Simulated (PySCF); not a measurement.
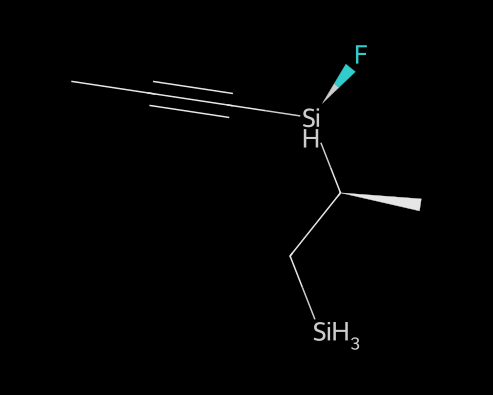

Computed geometry: GFN2-xTB optimisation. No frequency run is at hand to confirm it as a minimum. Method: PBE0/pcSseg-1, gas phase (PySCF 2.14.0).

Q: Give the HOMO energy (Kohn–Sham orbital) at this level.

A: −7.81 eV.

Q: Give the LUMO energy (Kohn–Sham orbital) at this level.

A: −0.28 eV.

Q: Give the dipole moment at this level.

A: 2.75 D.

The geometry is semi-empirical. Around Si such bond lengths and angles can be off by a tenth of an ångström or more and by several degrees, and values that hang on the shape move with them.

The PBE0/pcSseg-1 NMR shielding run behind this (22 atoms in its input) needed 94 s of wall time on one thread of Arm Neoverse N1, with a peak memory of 1.1 GiB. The host was shared with other jobs, which can slow a run.
